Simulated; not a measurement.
C₆H₁₈LaN₃

Input file:

```
crystal:
  periodic: [false, false, false]
  atoms:
    - {symbol: La, position_ang: [0.078625, -0.005776, 0.765494]}
    - {symbol: N, position_ang: [2.259709, 0.129474, -0.031434]}
    - {symbol: C, position_ang: [3.002565, -1.107040, -0.126331]}
    - {symbol: C, position_ang: [3.025499, 1.254821, -0.514291]}
    - {symbol: H, position_ang: [3.298016, -1.370234, -1.176186]}
    - {symbol: H, position_ang: [2.401742, -1.968273, 0.254250]}
    - {symbol: H, position_ang: [3.953675, -1.098235, 0.469639]}
    - {symbol: H, position_ang: [2.439013, 2.197590, -0.445132]}
    - {symbol: H, position_ang: [3.974950, 1.416501, 0.061582]}
    - {symbol: H, position_ang: [3.332726, 1.145196, -1.587455]}
    - {symbol: N, position_ang: [-1.214163, 1.882074, 0.348702]}
    - {symbol: C, position_ang: [-0.517882, 3.145696, 0.259306]}
    - {symbol: C, position_ang: [-2.630340, 2.026897, 0.101742]}
    - {symbol: H, position_ang: [-0.600378, 3.629875, -0.749417]}
    - {symbol: H, position_ang: [0.575039, 3.018414, 0.454080]}
    - {symbol: H, position_ang: [-0.883389, 3.905720, 0.999827]}
    - {symbol: H, position_ang: [-3.150875, 1.045726, 0.165390]}
    - {symbol: H, position_ang: [-3.133046, 2.711784, 0.834693]}
    - {symbol: H, position_ang: [-2.855890, 2.444925, -0.914338]}
    - {symbol: N, position_ang: [-0.987867, -2.015506, 0.280867]}
    - {symbol: C, position_ang: [-0.461468, -3.271021, -0.201041]}
    - {symbol: C, position_ang: [-2.426596, -2.048799, 0.413837]}
    - {symbol: H, position_ang: [-0.685707, -4.131841, 0.483008]}
    - {symbol: H, position_ang: [0.644366, -3.225081, -0.312793]}
    - {symbol: H, position_ang: [-0.874064, -3.560166, -1.202879]}
    - {symbol: H, position_ang: [-2.819110, -1.071189, 0.784765]}
    - {symbol: H, position_ang: [-2.958413, -2.253216, -0.552344]}
    - {symbol: H, position_ang: [-2.786735, -2.828309, 1.136471]}
basis:
  gaussian: {orbitals: def2-TZVP, fitting: {mean_field: def2-universal-jkfit}, initial_orbitals: start.molden}
hamiltonian: {xc: pbe0, dispersion: d4}
scf: {omitted_lower_state_checks: [starts]}
output: {orbitals: {seedname: orbitals}}
```

Command:

```sh
dft run in.yaml --threads 2 --pin off --events-out ev --progress --plain --max-ram 22528MiB --backend cuda --devices 0, --max-vram 18GiB
```

Geometry: PBE-D4/def2-SVP; core potentials replace the inner electrons of La.

Level of theory: RKS PBE0-D4/def2-TZVP.

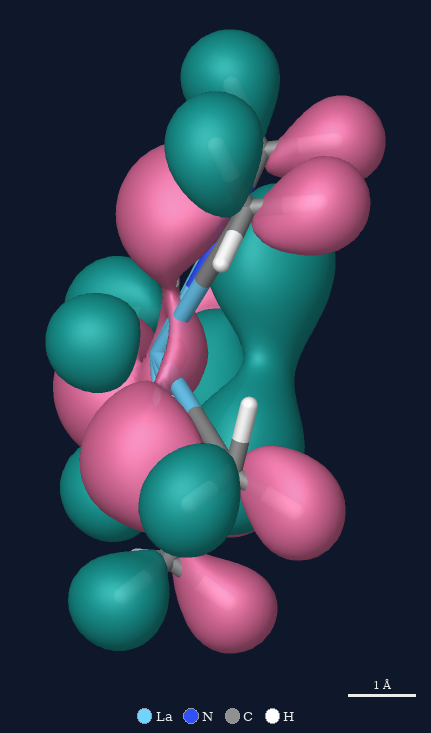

Figure 1. One frontier orbital at ±0.05 Å⁻³ᐟ² (teal and pink are the two phases), seen at an oblique angle.

Question: Which orbital is it: HOMO or LUMO?

Answer: The HOMO, at −5.31 eV. By Hirshfeld shares it lies mainly on N2 (about 20 %), N20 (about 20 %), N11 (about 20 %) and La1 (about 10 %).

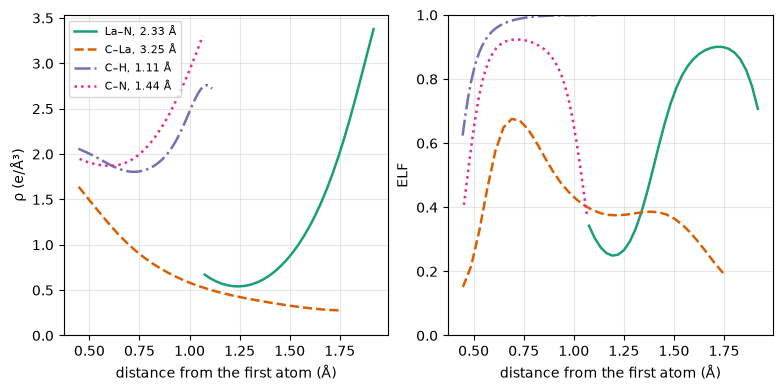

Figure 2. Electron density and electron localisation function along straight lines between neighbouring atoms. The curves leave out the atomic cores.

Question: What can be read from the curves?

Answer: La–N (2.33 Å): ρ is about 0.57 e/Å³ halfway; the ELF peaks at about 0.90 in the valence shell of N, 0.6 Å from its nucleus, and drops to about 0.25 between the two atoms; an ionic contact with no shared pair.
C–La (3.25 Å): ρ at the midpoint is about 0.3 e/Å³; the ELF is about 0.30 at the midpoint.
C–H (1.11 Å): ρ at the midpoint is about 1.9 e/Å³; the ELF climbs to about 1 towards the hydrogen, as it does in any bond to H (a covalent bond by its length).
C–N (1.44 Å): ρ is about 2 e/Å³ halfway; the ELF peaks at about 0.90 between the atoms; localised, covalent bonding.

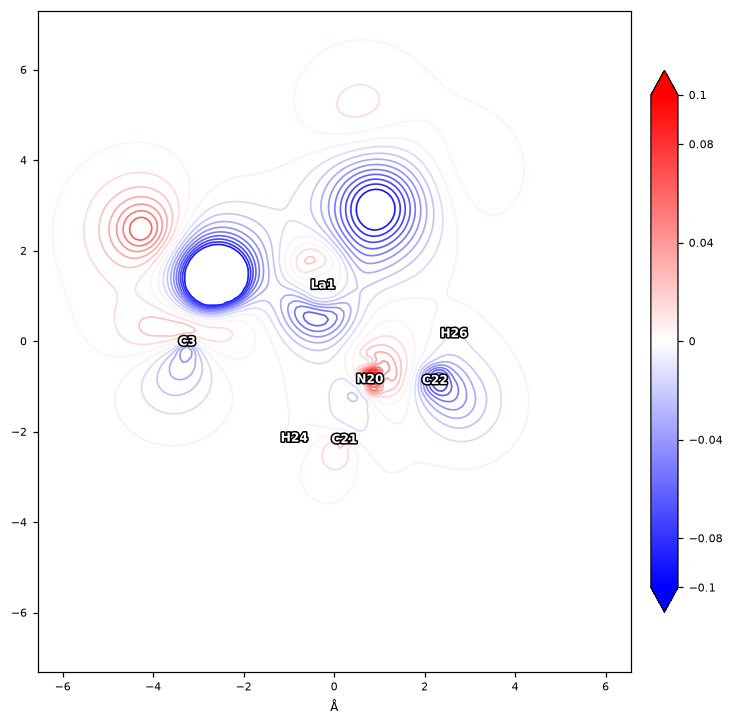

Figure 3. The HOMO−1 on the plane of atoms C3, La1 and C21 (values in Å⁻³ᐟ²; the overall sign is arbitrary).

Question: Describe this orbital and give its energy.

Answer: It lies mainly on N20 (about 35 %), La1 (about 15 %), N2 (about 10 %) and N11 (about 10 %). It is one of a degenerate set, so its orientation is arbitrary. Its energy is −5.57 eV.

Run time: the PBE0-D4/def2-TZVP single point behind this (28 atoms in its input) took 3 s of wall time on one NVIDIA H100 GPU, with 2 threads of AMD EPYC 7R13. The host and GPU were shared, so the time is rough. The program was a development build.
